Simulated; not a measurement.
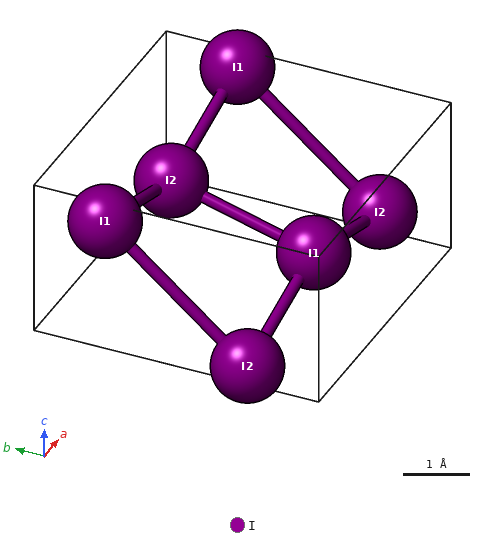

*The structure as given in the input (ball-and-stick view of the cell 2 times as large as that of the calculation, set on its symmetry axes, seen at an oblique angle; atoms are numbered from 1 in the order of the input). An atom can appear more than once, as a periodic image.*

Near neighbours in the periodic cell (some may lie outside the picture): I has 10 I at 2.50 to 3.12 Å.

**Run report: I, geometry relaxation (part 1 of 2)**

I (I4₁/amd, 2 atoms in the cell), computed with DFT, LDA, PAW with the program's default frozen-core files, scalar-relativistic, no spin polarisation.

The structure was built on a prototype by a generator; it need not be a known phase. Its volume is 0.50 times that of the source entry. It belongs to a series of runs on one base structure; here: beta_tin relaxed under pressure, PAW files. Figures and captions count atoms from 1; the log counts them from 0 in places.

### Input
```yaml
crystal:
  lattice:
    - [-2.4084643382, 2.4084643382, 1.324655386]
    - [2.4084643382, -2.4084643382, 1.324655386]
    - [2.4084643382, 2.4084643382, -1.324655386]
  atoms:
    - { symbol: I, position: [-0.375, -0.125, -0.25] }
    - { symbol: I, position: [0.375, 0.125, 0.25] }
kpoints:
  mp_grid: { grid: [16, 16, 16] }
scf:
  occupations: { method: fermi_dirac, width: 0.05 }
hamiltonian:
  xc: lda
  pseudopotentials: { kind: paw }
output:
  forces: true
  stress: true
  eigenvalues: true
  write_density: true
  write_potential: true
  elf: true
  volumetric_format: npy
relax:
  f_tol: 0.005
  max_steps: 40
  cell: { p_target: 150.0, stress_tol: 0.075 }
```

Launched with:
```bash
dft run input.yaml --threads 1 --pin off --max-ram 3584MiB --backend cpu --events-out ev --progress --plain --runs-dir out
```

### Output
```
Engine: dft, aarch64-unknown-linux-gnu
Pseudopotentials: kind: paw
Pseudopotential: I, paw, valence charge 17, recommended cutoff 420 eV (normal), I.paw
Functional definition: SPW92
  exchange = slater_x
  correlation = pw_c
Crystal: 2 atoms, lattice volume = 30.736 Å³
Basis set: ecut = 420 eV, 601 PW (Γ)
Bands: 21, of which v1, the nominal top of the filled ones, is band 17 counted from 1 (16 counted from 0)
Symmetry: 16 space group operations
Space group: I41/amd (ITA 141), of the structure as read, at distance tolerance 3.1e-5 Å
k-points: 349 of 4096
Non-local potential: I, projectors of the file, l = 0: 2, l = 1: 2, l = 2: 2, l = 3: 2
PAW form: soft (Blöchl's): semilocal exchange-correlation on the pseudo side does not see the compensation charge
PAW frozen core: I, regenerated for the run's functional, and the local potential with it (the file was generated under x = pbe(κ = 0.804, μ = 0.2195149727645171), c = pbe(β = 0.06672455060314922))
PAW one-centre angular grid: I, 590 points (default); XC on 64 Gauss nodes
Initial density: superposition of atomic densities (neutral atoms: chi_scale 0, normalization atom), corrected by the library's trained network
Initial wavefunctions: pseudopotential atomic-orbital guess
Functional: x = slater, c = lda
SCF iter   1: F=—  HF=-14700.204829 eV  |F-HF|=—  |Δ(HF+E_count)|=         —  Δρ=1.54e-2  dr2=3.03e-2  ethr=1.77e-3  ⟨swp⟩=6.6  Hψ=36983  notcnv=0
preconditioner: auto → Kerker (q_TF=auto, 2.775 Å⁻¹)  [metal: Δε(μ)=0.009 eV  Ē_g=14.054 eV  σ=0.050 eV  W_gap=0.05  n_scr=16 (ndim 8)  ℏωp=25.1 eV  f_vac=0.000  D(μ)=1.09/eV (n_scr^D=4)]
SCF iter   2: F=—  HF=-14700.200330 eV  |F-HF|=—  |Δ(HF+E_count)|=   4.50e-3  Δρ=9.02e-3  dr2=1.16e-2  ethr=8.91e-5  ⟨swp⟩=1.5  Hψ=10683  notcnv=0  defer=9
SCF iter   3: F=—  HF=-14700.196957 eV  |F-HF|=—  |Δ(HF+E_count)|=   3.37e-3  Δρ=8.69e-4  dr2=2.01e-4  ethr=3.42e-5  ⟨swp⟩=2.0  Hψ=8046  notcnv=0  defer=9
SCF iter   4: F=—  HF=-14700.196934 eV  |F-HF|=—  |Δ(HF+E_count)|=   2.30e-5  Δρ=1.29e-4  dr2=3.21e-6  ethr=5.92e-7  ⟨swp⟩=2.0  Hψ=9223  notcnv=0  defer=9
SCF iter   5: F=—  HF=-14700.196933 eV  |F-HF|=—  |Δ(HF+E_count)|=   1.04e-6  Δρ=3.01e-5  dr2=1.77e-7  ethr=9.45e-9  ⟨swp⟩=2.3  Hψ=9528  notcnv=0  defer=10
SCF iter   6: F=-14700.196933 eV  HF=-14700.196933 eV  |F-HF|=1.01e-8  |Δ(HF+E_count)|=   4.73e-8  Δρ=5.36e-6  dr2=6.75e-9  ethr=2.94e-10  ⟨swp⟩=9.3  Hψ=45265  notcnv=0
SCF 1 converged in 6 iterations: F = -14700.196933 eV  dr2 = 6.75e-9
  greatest PAW one-centre occupation: 1.001 electrons in one spin orbital (limit 2), on the I atom at site 1 (counted from 0), in its partial waves of l = 2
relax step   1: F+E_penalty+E_count = -14700.19693319 eV  Δ(F+E_penalty+E_count) = +0.000e0 eV  max|allowed force component| = 1.041e-17 eV/Å  Δτ_max = 0.0000 Å  P = +180.366 GPa  Ω = 30.736 Å³  (6 SCF iters, dr2 threshold 1.00e-7 eV, accepted)
Crystal: 2 atoms, lattice volume = 34.594 Å³
Basis set: ecut = 420 eV, 673 PW (Γ)
Initial density: handed on by an earlier stage of this run
Initial wavefunctions: those handed on with the density
iter 1 solved again at ethr=5.28e-6 eV; its pass at ethr=3.10e-3 eV (dr2=1.80e-3 eV) is discarded
SCF iter   1: F=—  HF=-14703.793375 eV  |F-HF|=—  |Δ(HF+E_count)|=         —  Δρ=3.25e-3  dr2=1.83e-3  ethr=5.28e-6  ⟨swp⟩=1.7  Hψ=52385  notcnv=0
preconditioner: auto → Kerker (q_TF=auto, 2.720 Å⁻¹)  [metal: Δε(μ)=0.003 eV  Ē_g=13.330 eV  σ=0.050 eV  W_gap=0.01  n_scr=16 (ndim 8)  ℏωp=23.6 eV  f_vac=0.000  D(μ)=0.82/eV (n_scr^D=4)]
SCF iter   2: F=—  HF=-14703.792493 eV  |F-HF|=—  |Δ(HF+E_count)|=   8.83e-4  Δρ=2.03e-3  dr2=7.64e-4  ethr=5.28e-6  ⟨swp⟩=2.8  Hψ=12755  notcnv=0
SCF iter   3: F=—  HF=-14703.792319 eV  |F-HF|=—  |Δ(HF+E_count)|=   1.74e-4  Δρ=3.58e-4  dr2=2.40e-5  ethr=2.25e-6  ⟨swp⟩=2.0  Hψ=9561  notcnv=0
SCF iter   4: F=—  HF=-14703.792320 eV  |F-HF|=—  |Δ(HF+E_count)|=   6.60e-7  Δρ=6.62e-5  dr2=1.18e-6  ethr=7.06e-8  ⟨swp⟩=2.1  Hψ=9538  notcnv=0
SCF iter   5: F=-14703.792320 eV  HF=-14703.792320 eV  |F-HF|=2.69e-8  |Δ(HF+E_count)|=   1.78e-7  Δρ=1.39e-5  dr2=7.40e-8  ethr=5.88e-10  ⟨swp⟩=9.8  Hψ=51686  notcnv=0
SCF 2 converged in 5 iterations: F = -14703.792320 eV  dr2 = 7.40e-8
relax step   2: F+E_penalty+E_count = -14703.79231975 eV  Δ(F+E_penalty+E_count) = -3.595e0 eV  max|allowed force component| = 1.561e-17 eV/Å  Δτ_max = 0.0000 Å  P = +119.027 GPa  Ω = 34.594 Å³  energy of the carried Pulay correction = -2.462e-3 eV  (5 SCF iters, dr2 threshold 2.00e-7 eV, rejected (line search))
Crystal: 2 atoms, lattice volume = 32.273 Å³
Basis set: ecut = 420 eV, 617 PW (Γ)
iter 1 solved again at ethr=1.08e-6 eV; its pass at ethr=3.10e-3 eV (dr2=3.68e-4 eV) is discarded
SCF iter   1: F=—  HF=-14701.834969 eV  |F-HF|=—  |Δ(HF+E_count)|=         —  Δρ=1.70e-3  dr2=4.30e-4  ethr=1.08e-6  ⟨swp⟩=2.7  Hψ=51877  notcnv=0
preconditioner: auto → Kerker (q_TF=auto, 2.752 Å⁻¹)  [metal: Δε(μ)=0.035 eV  Ē_g=13.771 eV  σ=0.050 eV  W_gap=0.17  n_scr=16 (ndim 8)  ℏωp=24.5 eV  f_vac=0.000  D(μ)=0.69/eV (n_scr^D=4)]
SCF iter   2: F=—  HF=-14701.834696 eV  |F-HF|=—  |Δ(HF+E_count)|=   2.73e-4  Δρ=1.07e-3  dr2=1.82e-4  ethr=1.08e-6  ⟨swp⟩=3.0  Hψ=14016  notcnv=0
SCF iter   3: F=—  HF=-14701.834656 eV  |F-HF|=—  |Δ(HF+E_count)|=   4.08e-5  Δρ=2.19e-4  dr2=7.24e-6  ethr=5.36e-7  ⟨swp⟩=2.0  Hψ=9425  notcnv=0
SCF iter   4: F=—  HF=-14701.834657 eV  |F-HF|=—  |Δ(HF+E_count)|=   1.40e-6  Δρ=3.23e-5  dr2=2.13e-7  ethr=2.13e-8  ⟨swp⟩=2.0  Hψ=9424  notcnv=0
SCF iter   5: F=—  HF=-14701.834656 eV  |F-HF|=—  |Δ(HF+E_count)|=   7.36e-7  Δρ=6.12e-6  dr2=1.27e-8  ethr=6.27e-10  ⟨swp⟩=2.0  Hψ=9392  notcnv=0
SCF iter   6: F=—  HF=-14701.834656 eV  |F-HF|=—  |Δ(HF+E_count)|=   2.42e-9  Δρ=6.27e-7  dr2=9.79e-11  ethr=3.73e-11  ⟨swp⟩=2.0  Hψ=9754  notcnv=0
SCF iter   7: F=-14701.834656 eV  HF=-14701.834656 eV  |F-HF|=3.64e-12  |Δ(HF+E_count)|=  3.64e-12  Δρ=8.34e-8  dr2=1.79e-12  ethr=1.00e-12  ⟨swp⟩=6.3  Hψ=32689  notcnv=0
SCF 3 converged in 7 iterations: F = -14701.834656 eV  dr2 = 1.79e-12
relax step   3: F+E_penalty+E_count = -14701.83465619 eV  Δ(F+E_penalty+E_count) = -1.638e0 eV  max|allowed force component| = 2.255e-17 eV/Å  Δτ_max = 0.0000 Å  P = +152.268 GPa  Ω = 32.273 Å³  energy of the carried Pulay correction = -1.047e-3 eV  (7 SCF iters, accepted)
Crystal: 2 atoms, lattice volume = 32.517 Å³
Basis set: ecut = 420 eV, 657 PW (Γ)
iter 1 solved again at ethr=2.77e-7 eV; its pass at ethr=3.10e-3 eV (dr2=9.43e-5 eV) is discarded
SCF iter   1: F=—  HF=-14702.078461 eV  |F-HF|=—  |Δ(HF+E_count)|=         —  Δρ=7.36e-4  dr2=9.93e-5  ethr=2.77e-7  ⟨swp⟩=2.4  Hψ=48209  notcnv=0
preconditioner: auto → Kerker (q_TF=auto, 2.749 Å⁻¹)  [metal: Δε(μ)=0.011 eV  Ē_g=13.724 eV  σ=0.050 eV  W_gap=0.06  n_scr=16 (ndim 8)  ℏωp=24.4 eV  f_vac=0.000  D(μ)=0.75/eV (n_scr^D=4)]
SCF iter   2: F=—  HF=-14702.078439 eV  |F-HF|=—  |Δ(HF+E_count)|=   2.22e-5  Δρ=4.53e-4  dr2=4.00e-5  ethr=2.77e-7  ⟨swp⟩=1.0  Hψ=7329  notcnv=0
SCF iter   3: F=—  HF=-14702.078427 eV  |F-HF|=—  |Δ(HF+E_count)|=   1.18e-5  Δρ=4.31e-5  dr2=4.69e-7  ethr=1.18e-7  ⟨swp⟩=2.0  Hψ=9688  notcnv=0
SCF iter   4: F=-14702.078427 eV  HF=-14702.078427 eV  |F-HF|=9.35e-9  |Δ(HF+E_count)|=   9.34e-8  Δρ=1.33e-5  dr2=3.83e-8  ethr=5.88e-10  ⟨swp⟩=9.2  Hψ=47008  notcnv=0
SCF 4 converged in 4 iterations: F = -14702.078427 eV  dr2 = 3.83e-8
relax step   4: F+E_penalty+E_count = -14702.07842684 eV  Δ(F+E_penalty+E_count) = -2.438e-1 eV  max|allowed force component| = 1.388e-17 eV/Å  Δτ_max = 0.0000 Å  P = +148.328 GPa  Ω = 32.517 Å³  energy of the carried Pulay correction = -1.214e-3 eV  (4 SCF iters, dr2 threshold 2.00e-7 eV, accepted)
Crystal: 2 atoms, lattice volume = 32.448 Å³
iter 1 solved again at ethr=1.10e-8 eV; its pass at ethr=3.10e-3 eV (dr2=3.74e-6 eV) is discarded
SCF iter   1: F=—  HF=-14702.014699 eV  |F-HF|=—  |Δ(HF+E_count)|=         —  Δρ=1.31e-4  dr2=2.90e-6  ethr=1.10e-8  ⟨swp⟩=3.0  Hψ=45474  notcnv=0
preconditioner: auto → Kerker (q_TF=auto, 2.750 Å⁻¹)  [metal: Δε(μ)=0.026 eV  Ē_g=13.740 eV  σ=0.050 eV  W_gap=0.13  n_scr=16 (ndim 8)  ℏωp=24.4 eV  f_vac=0.000  D(μ)=0.76/eV (n_scr^D=4)]
SCF iter   2: F=—  HF=-14702.014699 eV  |F-HF|=—  |Δ(HF+E_count)|=   5.05e-7  Δρ=8.24e-5  dr2=1.19e-6  ethr=8.53e-9  ⟨swp⟩=1.0  Hψ=7331  notcnv=0
SCF iter   3: F=-14702.014699 eV  HF=-14702.014699 eV  |F-HF|=8.36e-9  |Δ(HF+E_count)|=   1.78e-7  Δρ=1.10e-5  dr2=2.81e-8  ethr=5.88e-10  ⟨swp⟩=8.2  Hψ=49169  notcnv=0
SCF 5 converged in 3 iterations: F = -14702.014699 eV  dr2 = 2.81e-8
relax step   5: F+E_penalty+E_count = -14702.01469872 eV  Δ(F+E_penalty+E_count) = +6.373e-2 eV  max|allowed force component| = 0.000e0 eV/Å  Δτ_max = 0.0000 Å  P = +149.471 GPa  Ω = 32.448 Å³  energy of the carried Pulay correction = -1.171e-3 eV  (3 SCF iters, dr2 threshold 2.00e-7 eV, accepted)
Crystal: 2 atoms, lattice volume = 32.417 Å³
iter 1 solved again at ethr=1.44e-9 eV; its pass at ethr=3.10e-3 eV (dr2=4.91e-7 eV) is discarded
SCF iter   1: F=—  HF=-14701.985044 eV  |F-HF|=—  |Δ(HF+E_count)|=         —  Δρ=5.09e-5  dr2=4.31e-7  ethr=1.44e-9  ⟨swp⟩=3.0  Hψ=45502  notcnv=0
preconditioner: auto → Kerker (q_TF=auto, 2.750 Å⁻¹)  [metal: Δε(μ)=0.015 eV  Ē_g=13.746 eV  σ=0.050 eV  W_gap=0.08  n_scr=16 (ndim 8)  ℏωp=24.4 eV  f_vac=0.000  D(μ)=0.76/eV (n_scr^D=4)]
SCF iter   2: F=-14701.985044 eV  HF=-14701.985044 eV  |F-HF|=3.69e-8  |Δ(HF+E_count)|=   8.79e-8  Δρ=3.22e-5  dr2=1.78e-7  ethr=5.88e-10  ⟨swp⟩=7.6  Hψ=46657  notcnv=0
SCF 6 converged in 2 iterations: F = -14701.985044 eV  dr2 = 1.78e-7
relax step   6: F+E_penalty+E_count = -14701.98504388 eV  Δ(F+E_penalty+E_count) = +2.965e-2 eV  max|allowed force component| = 1.041e-17 eV/Å  Δτ_max = 0.0000 Å  P = +149.996 GPa  Ω = 32.417 Å³  energy of the carried Pulay correction = -1.151e-3 eV  (2 SCF iters, dr2 threshold 2.00e-7 eV, accepted)
Initial wavefunctions: pseudopotential atomic-orbital guess (no wavefunctions were taken with the density)
iter 1 solved again at ethr=7.09e-8 eV; its pass at ethr=3.10e-3 eV (dr2=2.41e-5 eV) is discarded
SCF iter   1: F=—  HF=-14701.985685 eV  |F-HF|=—  |Δ(HF+E_count)|=         —  Δρ=1.74e-3  dr2=2.13e-5  ethr=7.09e-8  ⟨swp⟩=2.9  Hψ=55846  notcnv=0
SCF iter   2: F=—  HF=-14701.985953 eV  |F-HF|=—  |Δ(HF+E_count)|=   2.68e-4  Δρ=8.85e-4  dr2=5.54e-6  ethr=6.27e-8  ⟨swp⟩=1.0  Hψ=7329  notcnv=0
SCF iter   3: F=—  HF=-14701.986045 eV  |F-HF|=—  |Δ(HF+E_count)|=   9.22e-5  Δρ=7.54e-6  dr2=5.85e-9  ethr=1.63e-8  ⟨swp⟩=1.0  Hψ=7329  notcnv=0
SCF iter   4: F=—  HF=-14701.986045 eV  |F-HF|=—  |Δ(HF+E_count)|=   1.47e-7  Δρ=2.29e-6  dr2=1.22e-9  ethr=1.72e-11  ⟨swp⟩=2.0  Hψ=9531  notcnv=0
SCF iter   5: F=-14701.986045 eV  HF=-14701.986045 eV  |F-HF|=9.09e-12  |Δ(HF+E_count)|=  2.62e-10  Δρ=2.43e-7  dr2=1.59e-11  ethr=1.00e-12  ⟨swp⟩=5.6  Hψ=38335  notcnv=0
SCF 7 converged in 5 iterations: F = -14701.986045 eV  dr2 = 1.59e-11
relax step   7: F+E_penalty+E_count = -14701.98604517 eV  Δ(F+E_penalty+E_count) = -1.001e-3 eV  max|allowed force component| = 0.000e0 eV/Å  Δτ_max = 0.0000 Å  P = +149.974 GPa  Ω = 32.417 Å³  stress off target by 3.86e-2 GPa  SCF on the basis re-selected at this cell (its energy is not comparable with the rows above)  (5 SCF iters)
```

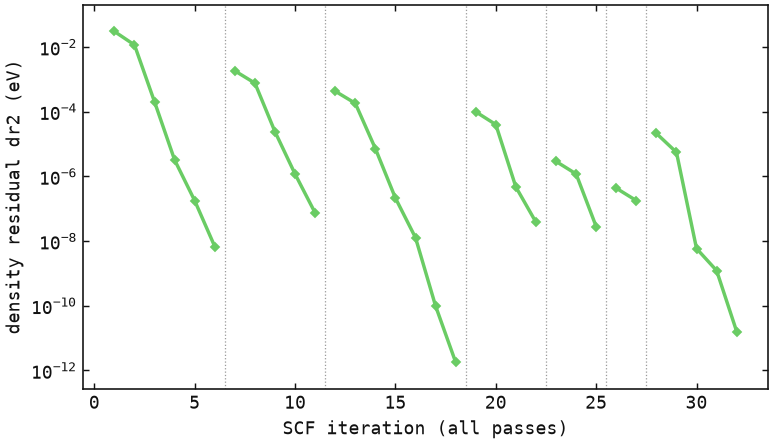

*Convergence of the self-consistent field: density residual dr2 against the SCF iteration. The dotted lines part the SCF passes of the relaxation: geometry steps, rejected trials and re-solves on a re-selected basis.*

The 7 passes take 2 to 7 iterations each, 32 in all.

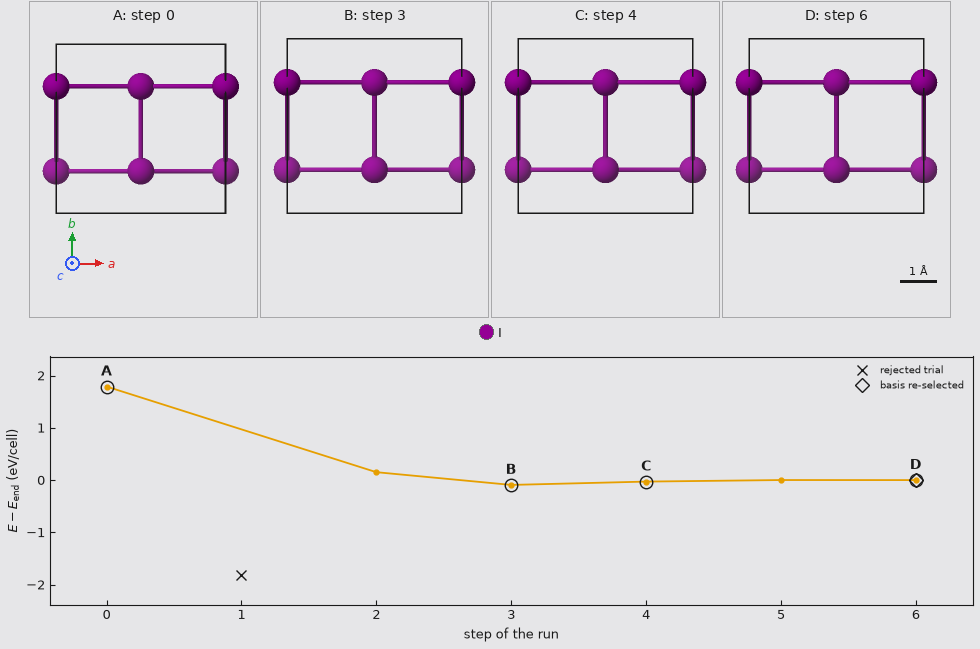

*Frames of the relaxation (ball-and-stick view of the cell 2 times as large as that of the calculation, set on its symmetry axes, along the c axis) above the curves, on which the letters mark them (the first geometry is step 0 here and step 1 in the log).*

Run time: the run behind this (2 atoms in its input) took 81 s (wall time) on one thread of Arm Neoverse V2, with a peak memory of 0.47 GiB. The host was shared, so the time is rough. The program was a development build.
